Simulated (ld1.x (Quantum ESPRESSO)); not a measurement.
# Pseudopotential generation for Ni: RRKJ, LDA (PW92)

Do these settings give a usable potential? It is generated, then checked for transferability, scattering, ghosts and hardness.

Program: ld1.x (Quantum ESPRESSO) 7.5. Reference atom: LDA (PW92), scalar-relativistic, spherical and spin-unpolarised. All values are calculated.

## (1) The atom and the settings

The settings as typed:

- element: nickel (Ni, Z = 28)
- type: norm-conserving RRKJ (Kleinman–Bylander form)
- frozen core: [Ar]
- valence charge: 10
- reference configuration: 3d8 4s1 4p0 (charge +1)
- partial waves: 4p (bound, empty): rc 0.80 bohr; 3d (bound): rc 1.25 bohr; 4s (bound): rc 1.70 bohr
- local potential: the s channel
- core correction: Bessel-smoothed model core inside 0.40 bohr

## (2) Generation

Input file Ni.in:

```
 &input
   title='Ni', zed=28., rel=1, dft='PW', iswitch=3,
   config='[Ar] 3d8 4s1 4p0',
   nld=3, rlderiv=1.85, eminld=-3.0, emaxld=5.0, deld=0.02
 /
 &inputp
   pseudotype=2, tm=.false., rho0=0.01, lloc=0,
   nlcc=.true., new_core_ps=.true., rcore=0.40,
   file_pseudopw='Ni.UPF', file_wfcaegen='ae.wfc', file_wfcncgen='nc.wfc', file_beta='beta', file_chi='chi'
 /
3
4P  2  1   0.00   0.00  0.80  0.80  0.0
3D  3  2   8.00   0.00  1.25  1.25  0.0
4S  1  0   1.00   0.00  1.70  1.70  0.0
 &test
   configts(1)='3d8 4s1 4p0'
 /
```

The run is started by

```
ld1.x < Ni.in > Ni.out
```

The output, Ni.out (without the banner and most projector matrices):

```text
     Program LD1 v.7.5
     --------------------------- All-electron run ----------------------------

     Ni
     scalar relativistic calculation

     atomic number is 28.00
     dft =PW   lsd =0 sic =0 latt =0  beta=0.20 tr2=1.0E-14
     Exchange-correlation= PW
                           (   1   4   0   0   0   0   0)
     mesh =1195 r(mesh) =  98.77016 a.u. xmin = -7.00 dx = 0.01250
     1 Ry =  13.60569312 eV, c = 137.03599908

     n l     nl                  e(Ry)          e(Ha)          e(eV)
     1 0     1S 1( 2.00)      -603.0089      -301.5045     -8204.3546
     2 0     2S 1( 2.00)       -72.6808       -36.3404      -988.8729
     2 1     2P 1( 6.00)       -62.7101       -31.3551      -853.2150
     3 0     3S 1( 2.00)        -8.7971        -4.3986      -119.6910
     3 1     3P 1( 6.00)        -5.9137        -2.9569       -80.4604
     3 2     3D 1( 8.00)        -1.3424        -0.6712       -18.2636
     4 0     4S 1( 1.00)        -0.9927        -0.4963       -13.5058
     4 1     4P 1( 0.00)        -0.5728        -0.2864        -7.7934

     final scf error:  3.6E-15 reached in  28 iterations

     Etot =   -3035.414623 Ry,   -1517.707312 Ha,  -41298.919866 eV

     Ekin =    3076.272099 Ry,    1538.136049 Ha,   41854.814138 eV
     Encl =   -7272.873036 Ry,   -3636.436518 Ha,  -98952.478644 eV
     Eh   =    1282.174966 Ry,     641.087483 Ha,   17444.879124 eV
     Exc  =    -120.988653 Ry,     -60.494327 Ha,   -1646.134484 eV

     normalization and overlap integrals

     s(1S/1S) =  1.000000  <r> =   0.0542  <r2> =    0.0039  r(max) =   0.0353
     s(2S/2S) =  1.000000  <r> =   0.2454  <r2> =    0.0711  r(max) =   0.2055
     s(2P/2P) =  1.000000  <r> =   0.2155  <r2> =    0.0570  r(max) =   0.1641
     s(3S/3S) =  1.000000  <r> =   0.7418  <r2> =    0.6363  r(max) =   0.6410
     s(3P/3P) =  1.000000  <r> =   0.7798  <r2> =    0.7188  r(max) =   0.6491
     s(3D/3D) =  1.000000  <r> =   0.9915  <r2> =    1.3091  r(max) =   0.6252
     s(4S/4S) =  1.000000  <r> =   2.5189  <r2> =    7.2765  r(max) =   2.1018
     s(4P/4P) =  1.000000  <r> =   3.2129  <r2> =   11.9431  r(max) =   2.6652

     ------------------------ End of All-electron run ------------------------

     --------------------- Generating NC pseudopotential ---------------------

      Generating local pot.: lloc=0, matching radius rcloc =   1.7000

      Computing core charge for nlcc:

       r > 0.40 : true rho core
      Core charge pseudized with two Bessel functions
      Integrated core pseudo-charge :  12.32

      Wfc   4P  rcut= 0.793  Estimated cut-off energy=      297.62 Ry
      This function has    0 nodes for 0 < r <    0.793

      Wfc   3D  rcut= 1.243  Estimated cut-off energy=      151.36 Ry
      This function has    0 nodes for 0 < r <    1.243

     ------------------- End of pseudopotential generation -------------------

     [... the all-electron block is printed once more ...]


     Computing logarithmic derivative in   1.84331

       Warning: n=2, l=1 expected 0 nodes, found 1
       Setting wfc to zero for this iteration
       (This warning will only be printed once per wavefunction)

     Computing logarithmic derivative in   1.84331
     Computing the partial wave expansion
       no projector for channel:   0
     R is outside the sphere for l=    1 j= 0.00
     R is outside the sphere for l=    2 j= 0.00

     ---------------------- Testing the pseudopotential ----------------------

     Ni
     scalar relativistic calculation

     atomic number is 28.00   valence charge is 10.00
     dft =PW   lsd =0 sic =0 latt =0  beta=0.20 tr2=1.0E-14
     mesh =1195 r(mesh) =  98.77016 xmin = -7.00 dx = 0.01250

     n l     nl             e AE (Ry)        e PS (Ry)    De AE-PS (Ry)
     3 2     3D   1( 8.00)       -1.34235       -1.34235        0.00000
     1 0     4S   1( 1.00)       -0.99266       -0.99266        0.00000
     2 1     4P   1( 0.00)       -0.57281       -0.57281        0.00000

     eps = 9.6E-15  iter = 10

     Etot =   -3035.414623 Ry,   -1517.707312 Ha,  -41298.919866 eV
     Etotps =  -109.497049 Ry,     -54.748525 Ha,   -1489.783251 eV

     Ekin =     111.117924 Ry,      55.558962 Ha,    1511.836375 eV
     Encl =    -109.856688 Ry,     -54.928344 Ha,   -1494.676386 eV
     Ehrt =      65.650202 Ry,      32.825101 Ha,     893.216506 eV
     Ecxc =     -51.978717 Ry,     -25.989359 Ha,    -707.206473 eV
     (Ecc =     -33.846240 Ry,     -16.923120 Ha,    -460.501549 eV)
     Epseu=    -124.429771 Ry,     -62.214885 Ha,   -1692.953273 eV

     ---------------------- End of pseudopotential test ----------------------
```

Run time: 3.1 s. Hardware: 1 thread of Neoverse-V1, shared host. (Generation and the later configuration tests together.)

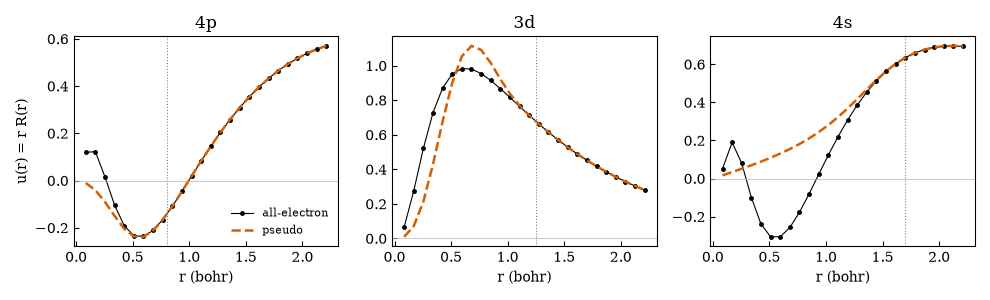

All-electron and pseudo partial waves (4p, 3d, 4s), with the matching radii dotted. The curves join 26 sampled radii, too few to resolve the innermost nodes.

## (3) Testing the new file in other configurations

Input file Ni.test.in:

```
 &input
   title='Ni', zed=28., rel=1, dft='PW', iswitch=2,
   config='[Ar] 3d8 4s1 4p0'
 /
 &test
   file_pseudo='Ni.UPF', nconf=10,
   configts(1)='3d8 4s1 4p0',
   configts(2)='3d8 4s2 4p0',
   configts(3)='3d8 4s0 4p0',
   configts(4)='3d7 4s0 4p0',
   configts(5)='3d7 4s2 4p1',
   configts(6)='3d8.5 4s1.5 4p0',
   configts(7)='3d8 4s0 4p1',
   configts(8)='3d9 4s1 4p0',
   configts(9)='3d8 4s1 4p0', lsdts(9)=1,
   configts(10)='3d8 4s2 4p0', lsdts(10)=1
 /
```

The run is started by

```
ld1.x < Ni.test.in > Ni.test.out
```

Ni.test.out, the pseudopotential blocks, each with the warnings that came before it:

```text
     Warning: n=2, l=1 expected 0 nodes, found 1
     ---------------------- Testing the pseudopotential ----------------------

     Ni
     scalar relativistic calculation

     atomic number is 28.00   valence charge is 10.00
     dft =PW   lsd =0 sic =0 latt =0  beta=0.20 tr2=1.0E-14
     mesh =1195 r(mesh) =  98.77016 xmin = -7.00 dx = 0.01250

     n l     nl             e AE (Ry)        e PS (Ry)    De AE-PS (Ry)
     3 2     3D   1( 8.00)       -1.34235       -1.34235        0.00000
     1 0     4S   1( 1.00)       -0.99266       -0.99266        0.00000
     2 1     4P   1( 0.00)       -0.57281       -0.57281        0.00000

     eps = 1.7E-15  iter = 13

     Etot =   -3035.414623 Ry,   -1517.707312 Ha,  -41298.919866 eV
     Etotps =  -109.497051 Ry,     -54.748526 Ha,   -1489.783277 eV

     Ekin =     111.117924 Ry,      55.558962 Ha,    1511.836379 eV
     Encl =    -109.856689 Ry,     -54.928344 Ha,   -1494.676392 eV
     Ehrt =      65.650203 Ry,      32.825102 Ha,     893.216519 eV
     Ecxc =     -51.978717 Ry,     -25.989359 Ha,    -707.206476 eV
     (Ecc =     -33.846240 Ry,     -16.923120 Ha,    -460.501549 eV)
     Epseu=    -124.429773 Ry,     -62.214887 Ha,   -1692.953307 eV

     ---------------------- End of pseudopotential test ----------------------

     ---------------------- Testing the pseudopotential ----------------------

     Ni
     [...]
     n l     nl             e AE (Ry)        e PS (Ry)    De AE-PS (Ry)
     3 2     3D   1( 8.00)       -0.67180       -0.67579        0.00399
     1 0     4S   1( 2.00)       -0.43067       -0.43021       -0.00046
     2 1     4P   1( 0.00)       -0.09830       -0.09830        0.00000

     eps = 3.0E-15  iter = 18

     Etot =   -3036.119779 Ry,   -1518.059890 Ha,  -41308.514003 eV
     Etotps =  -110.201953 Ry,     -55.100976 Ha,   -1499.373952 eV
     dEtot_ae =      -0.705156 Ry
     dEtot_ps =      -0.704902 Ry,   Delta E=      -0.000254 Ry

     [...]
     ---------------------- End of pseudopotential test ----------------------

     ---------------------- Testing the pseudopotential ----------------------

     Ni
     [...]
     n l     nl             e AE (Ry)        e PS (Ry)    De AE-PS (Ry)
     3 2     3D   1( 8.00)       -2.11016       -2.10726       -0.00291
     1 0     4S   1( 0.00)       -1.60490       -1.60749        0.00259
     2 1     4P   1( 0.00)       -1.10631       -1.10631        0.00000

     eps = 7.0E-15  iter = 24

     Etot =   -3034.117141 Ry,   -1517.058571 Ha,  -41281.266723 eV
     Etotps =  -108.198474 Ry,     -54.099237 Ha,   -1472.115236 eV
     dEtot_ae =       1.297482 Ry
     dEtot_ps =       1.298577 Ry,   Delta E=      -0.001095 Ry

     [...]
     ---------------------- End of pseudopotential test ----------------------

     Warning: n=3, l=2 expected 0 nodes, found 1
     ---------------------- Testing the pseudopotential ----------------------

     Ni
     [...]
     n l     nl             e AE (Ry)        e PS (Ry)    De AE-PS (Ry)
     3 2     3D   1( 7.00)       -3.48316       -3.55943        0.07626  !
     1 0     4S   1( 0.00)       -2.46586       -2.47657        0.01071  !
     2 1     4P   1( 0.00)       -1.86613       -1.86613        0.00000

     eps = 7.4E-15  iter = 12

     Etot =   -3031.338647 Ry,   -1515.669324 Ha,  -41243.463385 eV
     Etotps =  -105.386459 Ry,     -52.693230 Ha,   -1433.855826 eV
     dEtot_ae =       4.075976 Ry
     dEtot_ps =       4.110592 Ry,   Delta E=      -0.034616 Ry

     [...]
     ---------------------- End of pseudopotential test ----------------------

     BEWARE! Errors in PS-KS equations
     Warning: n=1, l=0 expected 0 nodes, found 1
     ---------------------- Testing the pseudopotential ----------------------

     Ni
     [...]
     n l     nl             e AE (Ry)        e PS (Ry)    De AE-PS (Ry)
     3 2     3D   1( 7.00)       -1.20938       -1.84921        0.63983  !
     1 0     4S   1( 2.00)       -0.60751       -1.11969        0.51218  !
     2 1     4P   1( 1.00)       -0.20226       -0.20226        0.00000

     eps = 4.5E-15  iter = 30

     Etot =   -3035.335900 Ry,   -1517.667950 Ha,  -41297.848776 eV
     Etotps =  -109.167140 Ry,     -54.583570 Ha,   -1485.294608 eV
     dEtot_ae =       0.078724 Ry
     dEtot_ps =       0.329911 Ry,   Delta E=      -0.251187 Ry

     [...]
     ---------------------- End of pseudopotential test ----------------------

     ---------------------- Testing the pseudopotential ----------------------

     Ni
     [...]
     n l     nl             e AE (Ry)        e PS (Ry)    De AE-PS (Ry)
     3 2     3D   1( 8.50)       -0.50390       -0.49009       -0.01381  !
     1 0     4S   1( 1.50)       -0.38722       -0.38931        0.00210
     2 1     4P   1( 0.00)       -0.07914       -0.07914        0.00000

     eps = 7.9E-15  iter = 16

     Etot =   -3036.208366 Ry,   -1518.104183 Ha,  -41309.719280 eV
     Etotps =  -110.287291 Ry,     -55.143645 Ha,   -1500.535031 eV
     dEtot_ae =      -0.793742 Ry
     dEtot_ps =      -0.790239 Ry,   Delta E=      -0.003503 Ry

     [...]
     ---------------------- End of pseudopotential test ----------------------

     BEWARE! Errors in PS-KS equations
     ---------------------- Testing the pseudopotential ----------------------

     Ni
     [...]
     n l     nl             e AE (Ry)        e PS (Ry)    De AE-PS (Ry)
     3 2     3D   1( 8.00)       -1.45821       -2.10726        0.64904  !
     1 0     4S   1( 0.00)       -1.06593       -1.38571        0.31978  !
     2 1     4P   1( 1.00)       -0.63618       -0.63618        0.00000

     eps = 3.2E-15  iter = 19

     Etot =   -3034.990354 Ry,   -1517.495177 Ha,  -41293.147392 eV
     Etotps =  -108.834654 Ry,     -54.417327 Ha,   -1480.770900 eV
     dEtot_ae =       0.424269 Ry
     dEtot_ps =       0.662397 Ry,   Delta E=      -0.238128 Ry

     [...]
     ---------------------- End of pseudopotential test ----------------------

     ---------------------- Testing the pseudopotential ----------------------

     Ni
     [...]
     n l     nl             e AE (Ry)        e PS (Ry)    De AE-PS (Ry)
     3 2     3D   1( 9.00)       -0.36150       -0.34035       -0.02116  !
     1 0     4S   1( 1.00)       -0.34767       -0.35413        0.00646  !
     2 1     4P   1( 0.00)       -0.06184       -0.08039        0.01855  !

     eps = 1.2E-15  iter = 16

     Etot =   -3036.240101 Ry,   -1518.120051 Ha,  -41310.151068 eV
     Etotps =  -110.307780 Ry,     -55.153890 Ha,   -1500.813802 eV
     dEtot_ae =      -0.825478 Ry
     dEtot_ps =      -0.810729 Ry,   Delta E=      -0.014749 Ry

     [...]
     ---------------------- End of pseudopotential test ----------------------

     ---------------------- Testing the pseudopotential ----------------------

     Ni
     [...]
     n l     nl             e AE (Ry)        e PS (Ry)    De AE-PS (Ry)
     3 2     3D   1( 5.00)       -1.40565       -1.40844        0.00279
     1 0     4S   1( 1.00)       -1.03446       -1.03422       -0.00024
     2 1     4P   1( 0.00)       -0.60439       -0.60439        0.00000
     3 2     3D   2( 3.00)       -1.24904       -1.24565       -0.00340
     1 0     4S   2( 0.00)       -0.92564       -0.92589        0.00025
     2 1     4P   2( 0.00)       -0.52029       -0.52029        0.00000

     eps = 4.3E-15  iter = 13

     Etot =   -3035.519500 Ry,   -1517.759750 Ha,  -41300.346790 eV
     Etotps =  -109.604873 Ry,     -54.802436 Ha,   -1491.250263 eV
     dEtot_ae =      -0.104877 Ry
     dEtot_ps =      -0.107822 Ry,   Delta E=       0.002944 Ry

     [...]
     ---------------------- End of pseudopotential test ----------------------

     ---------------------- Testing the pseudopotential ----------------------

     Ni
     [...]
     n l     nl             e AE (Ry)        e PS (Ry)    De AE-PS (Ry)
     3 2     3D   1( 5.00)       -0.73429       -0.74113        0.00684  !
     1 0     4S   1( 1.00)       -0.44270       -0.44201       -0.00069
     2 1     4P   1( 0.00)       -0.10247       -0.10247        0.00000
     3 2     3D   2( 3.00)       -0.59575       -0.59611        0.00036
     1 0     4S   2( 1.00)       -0.41766       -0.41753       -0.00014
     2 1     4P   2( 0.00)       -0.09433       -0.09433        0.00000

     eps = 4.7E-15  iter = 19

     Etot =   -3036.189067 Ry,   -1518.094534 Ha,  -41309.456715 eV
     Etotps =  -110.274453 Ry,     -55.137227 Ha,   -1500.360371 eV
     dEtot_ae =      -0.774444 Ry
     dEtot_ps =      -0.777402 Ry,   Delta E=       0.002958 Ry

     [...]
     ---------------------- End of pseudopotential test ----------------------
```

2 tests gave no usable energy difference (3d7 4s2 4p1; 3d8 4s0 4p1).

The tests as a table, with energies relative to 3d8 4s1 4p0. Spin-polarised rows fill open shells by Hund's rule and count from the unpolarised reference. A star marks tests that logged a warning. The frozen-core shift comes from a second all-electron run, not shown, with the core orbitals held at their reference shape; it is that run's ΔE less the relaxed one.

| valence configuration | charge | ΔE all-electron (eV) | error AE − PS (meV) | frozen-core shift (meV) |
| --- | --- | --- | --- | --- |
| 3d8 4s2 4p0 | 0 | -9.594 | -3.5 | +0.1 |
| 3d8 4s0 4p0 | +2 | 17.653 | -15 | +3.9 |
| 3d7 4s0 4p0 * | +3 | 55.456 | -471 | +220 |
| 3d8.5 4s1.5 4p0 | 0 | -10.799 | -48 | +15 |
| 3d9 4s1 4p0 | 0 | -11.231 | -201 | +54 |
| 3d8 4s1 4p0 (spin-polarised) | +1 | -1.427 | +40 | +2.4 |
| 3d8 4s2 4p0 (spin-polarised) | 0 | -10.537 | +40 | +4.2 |

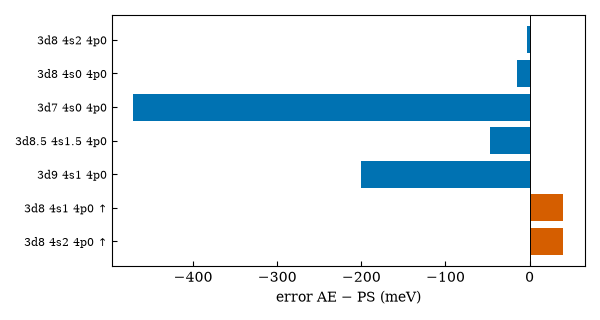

Error of the potential in each test configuration; ↑ marks spin-polarised tests.

## (4) Does it scatter like the atom?

Taken from the files of the generation run. The phase is arctan(r·u′/u) with u = r·R, unwrapped, with energies in Ry. A pole is an energy at which the radial function vanishes at the test radius. The pseudo phase is shifted by a multiple of π to meet the all-electron one at the reference energy. Levels narrower than the energy grid can be missing from the poles. The last column is the largest difference on the grid between −1 and +1 Ry.

| channel | radius (bohr) | reference (Ry) | poles AE | poles PS | window around the reference with phases within 0.05 rad (Ry) | largest difference near zero (rad) |
| --- | --- | --- | --- | --- | --- | --- |
| s | 1.84 | -0.99 | 4.93 | 3.44 | below 1.4 | 0.045 |
| p | 1.84 | -0.57 | none | -1.16 | -1.0 to 0.2 | 0.175 |
| d | 1.84 | -1.34 | -0.90 | -0.86 | -1.6 to -0.1 | 0.104 |

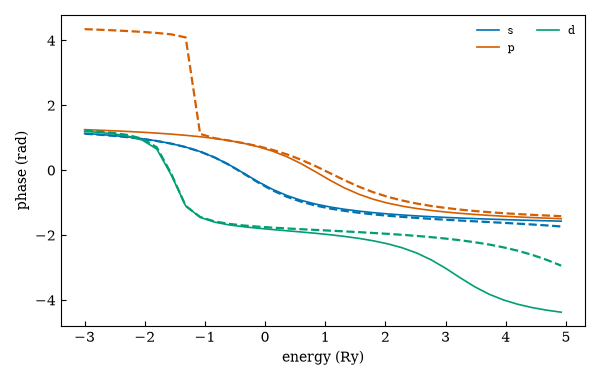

All-electron (solid) and pseudo (dashed) phases against energy.

## (5) Cutoff and ghost test in a Bessel basis

This step uses the generator's waves and projectors in a separate script. Basis: spherical Bessel functions vanishing at 20 bohr, q² up to the cutoff; potential fixed at the reference.

All-electron valence levels (Ry): 4p -0.5728, 3d -1.3423, 4s -0.9927. The lowest levels of each channel (Ry) by cutoff; the last column sums, over occupied levels, occupation times the distance from the level at 400 Ry. A positive value at high cutoff is not a bound level.

| cutoff (Ry) | p #1 | p #2 | d #1 | s #1 | f #1 | Σ f·Δε (mRy) |
| --- | --- | --- | --- | --- | --- | --- |
| 8 | -0.5900 | -0.1626 | -0.1986 | -0.9820 | -0.0498 | 9160.6 |
| 15 | -0.5959 | -0.1635 | -0.1990 | -0.9852 | -0.0498 | 9154.6 |
| 30 | -0.6031 | -0.1665 | -0.2035 | -0.9919 | -0.0498 | 9111.7 |
| 45 | -0.8961 | -0.5476 | -0.2541 | -0.9922 | -0.0498 | 8706.3 |
| 70 | -1.0861 | -0.5680 | -1.0946 | -0.9926 | -0.0498 | 1982.6 |
| 100 | -1.0959 | -0.5687 | -1.3344 | -0.9927 | -0.0498 | 64.2 |
| 120 | -1.1204 | -0.5701 | -1.3417 | -0.9927 | -0.0498 | 5.2 |
| 160 | -1.1691 | -0.5721 | -1.3422 | -0.9927 | -0.0498 | 1.2 |
| 180 | -1.1777 | -0.5725 | -1.3423 | -0.9927 | -0.0498 | 0.5 |
| 230 | -1.1851 | -0.5728 | -1.3424 | -0.9927 | -0.0498 | 0.2 |
| 400 | -1.1857 | -0.5728 | -1.3424 | -0.9927 | -0.0498 | 0.0 |

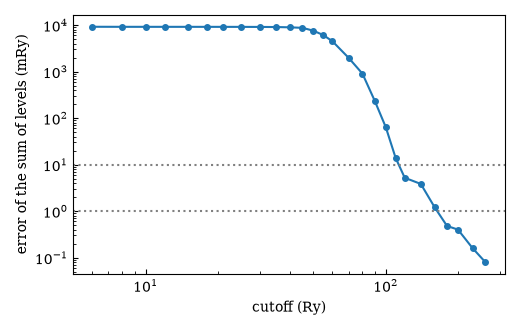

Occupation-weighted error of the valence levels against the cutoff; the dotted lines mark 10 and 1 mRy.

The sum stays within 10 mRy from 120 Ry and within 1 mRy from 180 Ry. The sum leaves out empty levels, which can need more. Ghost test: ghost state, bound below the all-electron valence or empty levels of the same l: p at -16.1 eV.

## (6) Summary of results

| quantity | value |
| --- | --- |
| cutoffs for 10 and 1 mRy, occupied levels | 120 Ry and 180 Ry |
| bound ghosts | p at -16.13 eV |
| largest test error (AE − PS), unpolarised tests | -471 meV, for 3d7 4s0 4p0 (one of 4 tests with a warning) (2 tests unsolved) |
| largest phase difference near zero energy, channels read | 0.175 rad |

**Reading.** It has a bound ghost (p), a state that the atom doesn't have, and that rules the file out. The worst unpolarised test, 3d7 4s0 4p0, is off by 471 meV on 55.5 eV; by total energies transferability rates as poor. That test lies far up in energy; among those under 40 eV, nearer to bonding, the largest error is 201 meV. Of the tests 2 gave no usable energy difference, which is a warning in itself. By its cutoff, 120 Ry for the looser tolerance, it is hard. The slowest occupied level is 3d: taken alone it needs 120 Ry to come within 1 mRy, against 30 Ry for 4s. Near zero energy the largest phase difference among the channels read is 0.18 rad, in the p channel. The pseudo curves have a pole with no partner nearby in the atom's: p at -1.16 Ry.
